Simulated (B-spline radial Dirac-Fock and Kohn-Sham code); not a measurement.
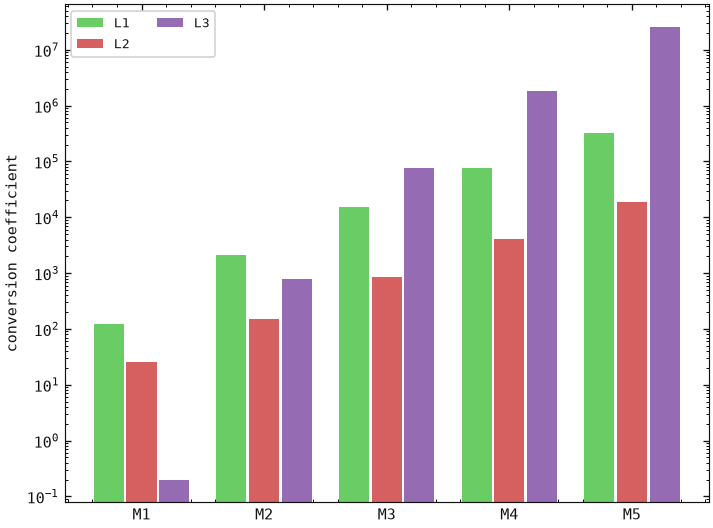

Internal conversion coefficients by shell for magnetic multipoles at a transition energy of 65.5 keV (K and L shells). Species: moscovium (Z = 115). Computed with a B-spline radial atomic code: a Dirac–Hartree–Slater potential of the neutral atom, no hole, surface-current nucleus.

Which of the shells shown converts most for M5?

L3, with α = 2.57 × 10⁷ out of 2.61 × 10⁷ for those shown.

How does the sum of the shells shown change with multipole order?

From 148 for M1 to 2.61 × 10⁷ for M5.
